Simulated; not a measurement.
# C₂H₇FZn: what the fields show

Input file:

```
crystal:
  periodic: [false, false, false]
  atoms:
    - {symbol: Zn, position_ang: [-0.293471, -0.069043, -0.209785]}
    - {symbol: C, position_ang: [1.310495, 1.056834, 0.626715]}
    - {symbol: C, position_ang: [-1.330734, -1.697021, -0.365933]}
    - {symbol: H, position_ang: [0.432058, 1.607489, -0.333424]}
    - {symbol: F, position_ang: [-0.413253, 1.800363, -1.112757]}
    - {symbol: H, position_ang: [1.040897, 0.923806, 1.678159]}
    - {symbol: H, position_ang: [1.748792, 2.059322, 0.559408]}
    - {symbol: H, position_ang: [2.118250, 0.365355, 0.372266]}
    - {symbol: H, position_ang: [-2.382030, -1.451100, -0.528653]}
    - {symbol: H, position_ang: [-0.981417, -2.284482, -1.217975]}
    - {symbol: H, position_ang: [-1.249587, -2.311523, 0.532080]}
basis:
  gaussian: {orbitals: def2-TZVPP}
hamiltonian: {xc: pbe0, dispersion: d4}
output: {orbitals: {seedname: orbitals}}
```

Run with:

```sh
dft run in.yaml --threads 8 --pin off --events-out ev --progress --plain --max-ram 19148MiB
```

A transition-state structure; geometry: PBE0-D4/def2-TZVP.

Theory: RKS PBE0-D4/def2-TZVPP.

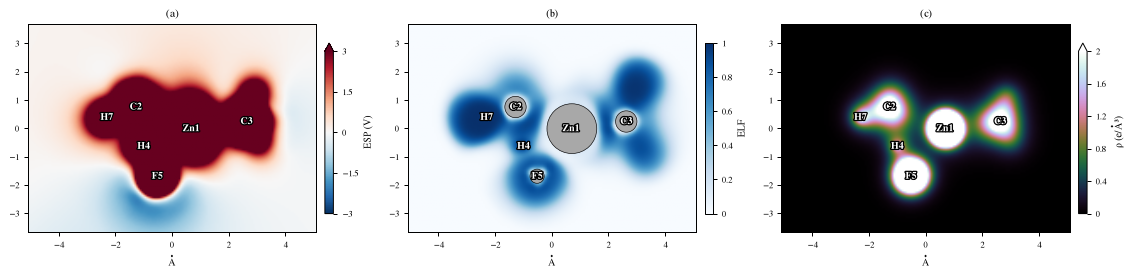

Figure 1. (a) electrostatic potential; (b) ELF; (c) total electron density on the plane of atoms C2, Zn1 and F5. Grey discs cover the atomic cores in the ELF map.

Read the bonding off the picture.

The plane passes through Zn, C, H and F nuclei.
F5···H4 (1.17 Å): the density falls to about 1.2 e/Å³ on the way; the ELF climbs to about 0.85 towards the hydrogen, as it does in any bond to H.
C–Zn (1.94 Å): the density is about 0.78 e/Å³ at the midpoint; the ELF peaks at about 0.90 in the valence shell of C, 0.7 Å from its nucleus, and is about 0.40 at the midpoint.
Zn–F (2.08 Å): ρ is about 0.39 e/Å³ halfway; the ELF peaks at about 0.85 in the valence shell of F, 0.5 Å from its nucleus, and is about 0.10 at the midpoint.
C–H (1.10 Å): ρ at the midpoint is about 1.9 e/Å³; the ELF climbs to about 1 towards the hydrogen (an ordinary covalent bond to hydrogen).
C–Zn (2.13 Å): the density is about 0.51 e/Å³ at the midpoint; the ELF peaks at about 0.85 in the valence shell of C, 0.7 Å from its nucleus, and is about 0.35 at the midpoint.
The ELF also peaks beside F5, away from the bonds: lone-pair regions.
In this plane, outside the dense part of the molecule, the potential is most negative (−2.0 V) near F5.

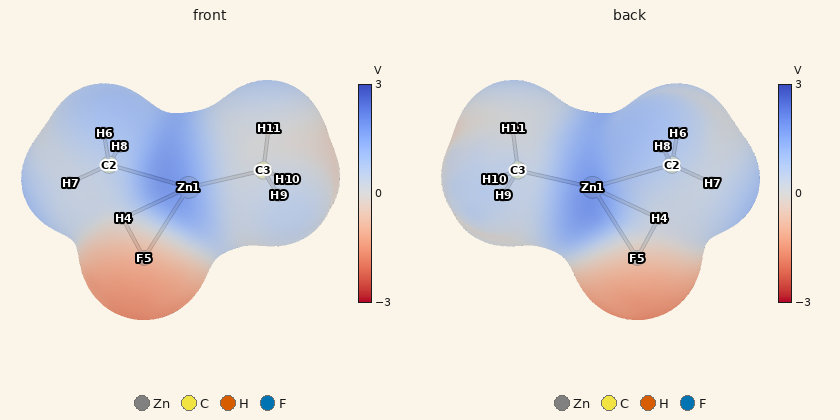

Figure 2. The molecular electrostatic potential painted on the density surface at 0.002 e/bohr³, seen from the front and from behind; red is negative and blue positive.

Describe the electrostatic potential map.

The most negative region (about −1.6 V, or −37 kcal/mol for a unit charge) lies over F5, the most positive (about +2.0 V, or +46 kcal/mol for a unit charge) over Zn1.

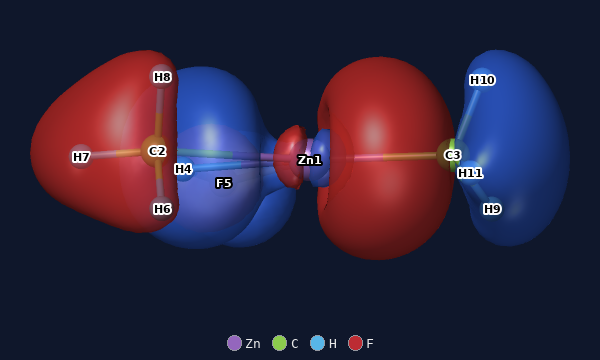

Figure 3. The HOMO at ±0.08 Å⁻³ᐟ² (blue and red are the two phases), seen from one side.

What is the character of this orbital?

Its weight (Hirshfeld) is mainly on C3 (about 25 %), C2 (about 25 %), Zn1 (about 15 %) and F5 (about 15 %). Its energy is −7.78 eV.

Cost: the PBE0-D4/def2-TZVPP run behind this (11 atoms in its input) took 1.9 s on 8 threads of Arm Neoverse V2. The host was shared, and the program was a development build.
